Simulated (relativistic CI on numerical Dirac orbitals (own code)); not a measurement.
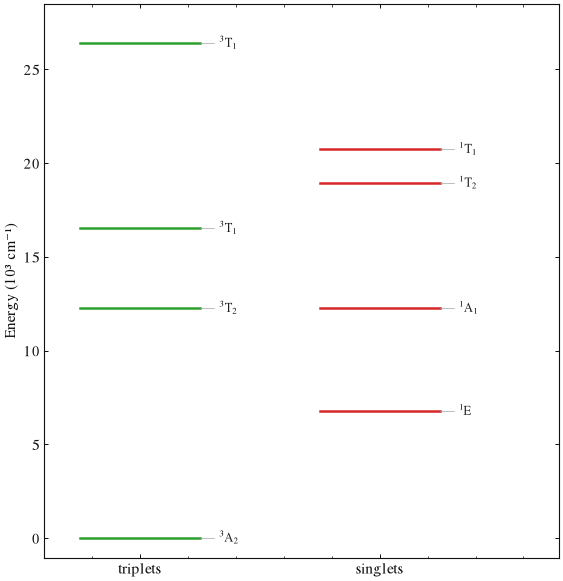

Terms of a d² ion in a cubic field. Parametric ligand-field model of a d shell (Racah B and C, crystal field, no spin-orbit coupling), computed by exact diagonalisation.

### Estimate 10Dq, B and C, and say whether the site is octahedral or tetrahedral.

Tetrahedral, |10Dq| = 12,250 cm⁻¹, B = 410 cm⁻¹, C = 1,780 cm⁻¹. The ground term is ³A₂, with 2.0 electrons in the e pair. Lowest spin-allowed bands: ³T₂ at 12,200 cm⁻¹, ³T₁ at 16,500 cm⁻¹ and ³T₁ at 26,400 cm⁻¹. Lowest spin-forbidden terms: ¹E at 6,760 cm⁻¹ and ¹A₁ at 12,300 cm⁻¹.
